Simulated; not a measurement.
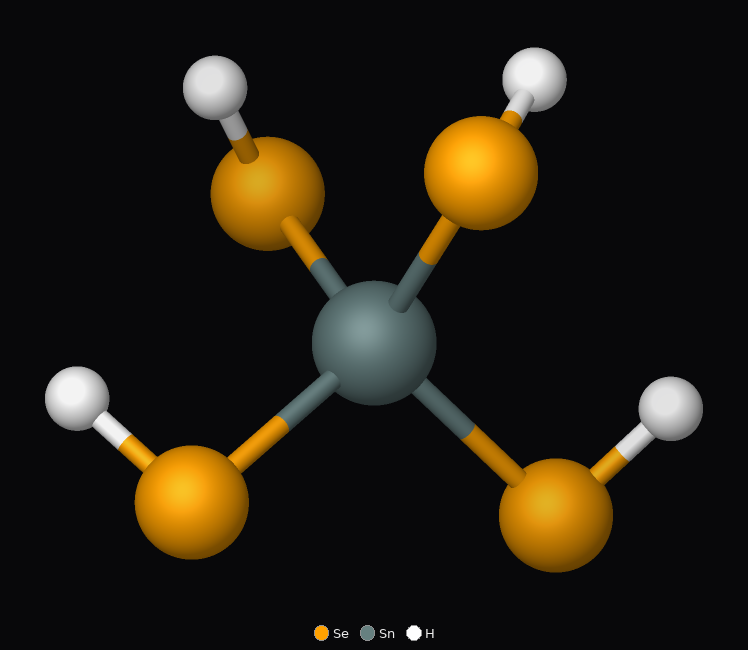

The structure as it stands in the input.

Input:

```yaml
crystal:
  periodic: [false, false, false]
  atoms:
    - {symbol: Se, position_ang: [-0.526153, 1.463517, -2.309300]}
    - {symbol: Sn, position_ang: [0.227623, 0.111729, -0.315315]}
    - {symbol: Se, position_ang: [2.674891, -0.331430, -0.746487]}
    - {symbol: Se, position_ang: [-1.149915, -2.005359, -0.170359]}
    - {symbol: Se, position_ang: [-0.025070, 1.354821, 1.873642]}
    - {symbol: H, position_ang: [-1.513722, 2.171334, -1.482796]}
    - {symbol: H, position_ang: [2.591962, -1.610767, -0.028266]}
    - {symbol: H, position_ang: [-0.741520, -2.195179, 1.229300]}
    - {symbol: H, position_ang: [-1.449497, 0.995136, 1.932681]}
basis:
  gaussian: {orbitals: def2-SVP}
hamiltonian: {xc: {name: r2SCAN}, dispersion: rvv10}
md: {timestep: 0.5 fs, n_steps: 20, ensemble: nvt_nose_hoover, temperature: 300, initial_velocities: maxwell_boltzmann, seed: 165}
```

Command:

```sh
dft run in.yaml --threads 2 --pin off --events-out ev --progress --plain --max-ram 32768MiB --backend cuda --devices 0, --max-vram 18GiB
```

Output (its end):

```
mean field -267261.56521567 eV, -9821.6813652805 hartree, gradient 8.0e-5 eV, S^2 0.000000; 1 other end points of the search recorded, 0 dependent functions left out
the calculation of the forces begins
reference -267261.56522667 eV, -9821.6813656846 hartree; 81, 81 occupied and 93, 93 virtual orbitals, 1907 factors
md step    19: t =     9.50 fs  T =   216.6 K  F+E_penalty+E_count = -267261.56521567 eV  E_kin = 0.195968 eV  conserved = -267261.36947454 eV  (29 SCF iters)
these checks for a lower state are left out or cut short: starts, cluster_reference, orbital_swaps, neighbouring_geometries, increment
1907 factors; their error is unknown
mean field -267261.55393983 eV, -9821.6809509011 hartree, gradient 8.0e-5 eV, S^2 0.000000; 0 other end points of the search recorded, 0 dependent functions left out
the calculation of the forces begins
reference -267261.55395082 eV, -9821.6809513050 hartree; 81, 81 occupied and 93, 93 virtual orbitals, 1907 factors
1907 factors; their error is unknown
mean field -267261.55393983 eV, -9821.6809509011 hartree, gradient 8.0e-5 eV, S^2 0.000000; 1 other end points of the search recorded, 0 dependent functions left out
the calculation of the forces begins
reference -267261.55395082 eV, -9821.6809513050 hartree; 81, 81 occupied and 93, 93 virtual orbitals, 1907 factors
md step    20: t =    10.00 fs  T =   204.3 K  F+E_penalty+E_count = -267261.55393983 eV  E_kin = 0.184837 eV  conserved = -267261.36935686 eV  (29 SCF iters)
Total energy: -267261.55395082 eV, -9821.6809513050 hartree
Atom 0 at    -0.521274     1.443190    -2.294006 Å, force     0.261154     0.081946    -0.635174 eV/Å
Atom 1 at     0.237403     0.131774    -0.317500 Å, force     0.086404    -0.849106     0.182215 eV/Å
Atom 2 at     2.684947    -0.325153    -0.755547 Å, force     0.281172     0.832153    -0.528500 eV/Å
Atom 3 at    -1.172201    -2.013467    -0.172291 Å, force    -0.003660     0.134991    -0.553155 eV/Å
Atom 4 at    -0.029738     1.346708     1.872037 Å, force    -0.230942     0.168362     0.334260 eV/Å
Atom 5 at    -1.553978     1.916568    -1.398175 Å, force    -0.545222     0.356816     0.199070 eV/Å
Atom 6 at     2.744471    -1.582233    -0.064955 Å, force    -0.145033    -0.732197     0.461731 eV/Å
Atom 7 at    -1.022611    -2.048461     1.268111 Å, force     0.081670    -0.019336     0.561877 eV/Å
Atom 8 at    -1.490668     1.085501     1.891957 Å, force     0.214457     0.026370    -0.022324 eV/Å
Dipole moment:    -0.199698    -0.044652     0.256643 e Å
```

The run converged.

Time and hardware: the run behind this (9 atoms in its input) took 93 s of wall time on one NVIDIA H100 GPU, with 2 threads of AMD EPYC 7R13. The host and GPU were shared with other jobs. The program was a development build.
